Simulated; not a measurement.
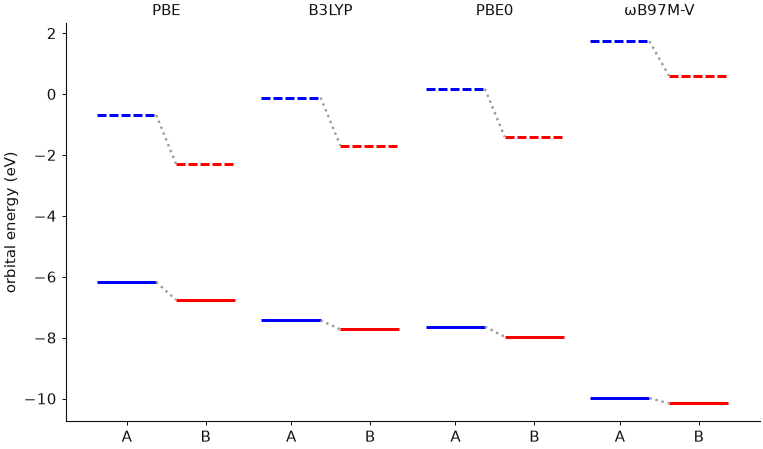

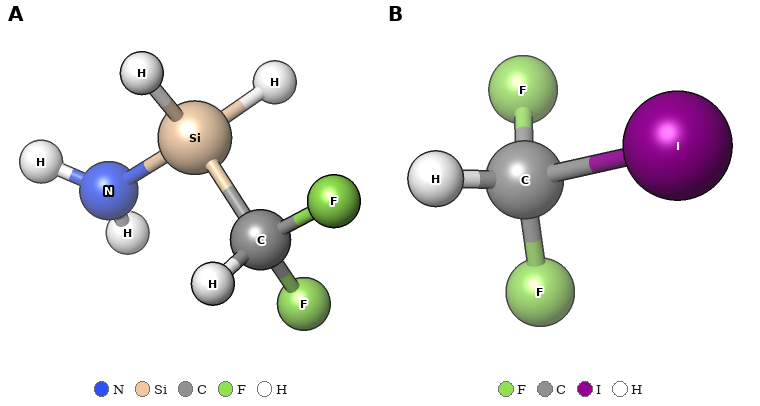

One change: A, CH₅F₂NSi (SMILES N[SiH2]C(F)F), becomes B, CHF₂I (SMILES FC(F)I). SiNH₄ (bound through Si) on C is replaced by I. HOMO (solid) and LUMO (dashed) computed in def2-TZVPP at PBE0-D4/def2-TZVP geometries, both minima by their frequencies, gas phase. Empty levels above zero depend strongly on the basis.

Question: What does the change do to HOMO and LUMO?

Answer: PBE: the HOMO falls by 0.58 eV, the LUMO falls by 1.61 eV, and the separation goes from 5.49 to 4.46 eV. B3LYP: the HOMO falls by 0.30 eV, the LUMO falls by 1.58 eV, and the separation goes from 7.32 to 6.04 eV. PBE0: the HOMO falls by 0.33 eV, the LUMO falls by 1.58 eV, and the separation goes from 7.81 to 6.56 eV. ωB97M-V: the HOMO falls by 0.17 eV, the LUMO falls by 1.13 eV, and the separation goes from 11.73 to 10.76 eV.

Question: Do the functionals agree on the effect?

Answer: They agree on the direction for both levels; the HOMO shift lies between −0.58 and −0.17 eV and the LUMO shift between −1.61 and −1.13 eV, while the separations themselves differ by up to 6.3 eV between functionals.

Note: core potentials past krypton; spin-orbit coupling is left out, and with I it can shift these values; one conformer of each flexible molecule.
